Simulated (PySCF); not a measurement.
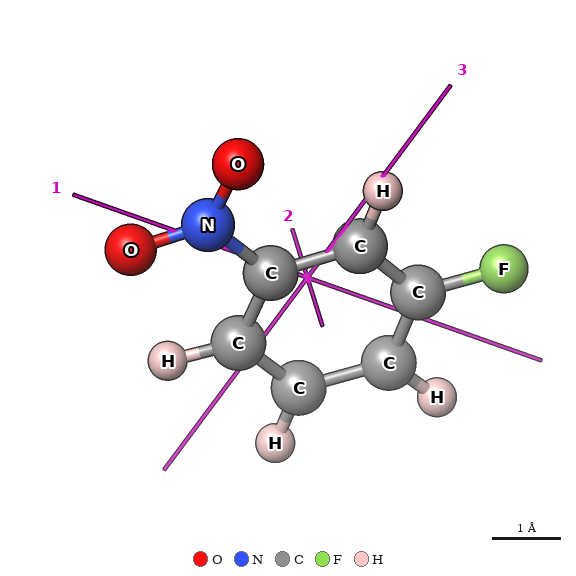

The three principal axes of inertia are drawn and numbered. Distant atoms are faded towards the background colour. Computed geometry: PBE0-D3(BJ)/def2-SVP optimisation. No frequency run is at hand to confirm it as a minimum. Masses are those of the most abundant isotopes; constants are for the rigid equilibrium geometry.

Which line is the a axis (least moment of inertia), which b and which c?

Answer. a is line 1, b is line 3, c is line 2; the moments are 185, 519, 704 u Å².

Classify the rotor and give the rotational constants (MHz).

Answer. An asymmetric top (Cs): A = 2736, B = 973, C = 718 MHz. Ray's parameter κ is −0.75, nearer the prolate limit.

Timing: the PBE0-D3(BJ)/def2-SVP geometry optimisation behind this (14 atoms in its input) needed 3.1 min on one thread of Intel Xeon Platinum 8259CL, with a peak memory of 0.64 GiB. The host was shared with other jobs.
